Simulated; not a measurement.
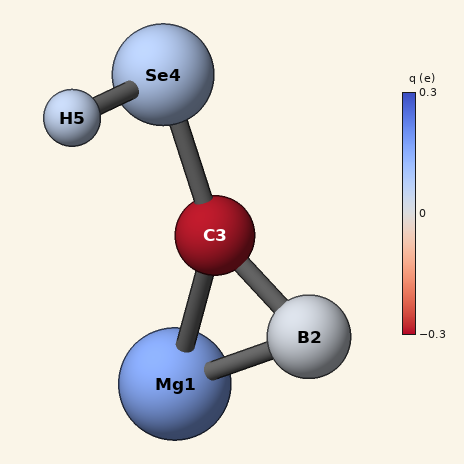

Atoms are coloured by their Mulliken charges. Computed geometry: PBE-D4/def2-SVP optimisation. No frequency run is at hand to confirm it as a minimum. Properties computed with RKS PBE-D4/def2-SVP.

List the Mulliken charges.

```csv
atom,value (e)
Mg1,0.15
B2,0.02
C3,−0.29
Se4,0.07
H5,0.05
```

Mulliken values depend strongly on the basis set and can even reverse the polarity of a bond.

The run behind this (5 atoms in its input) took 36 s of wall time on 2 threads of Arm Neoverse V2. The host was shared, so the time is rough. The program was a development build.
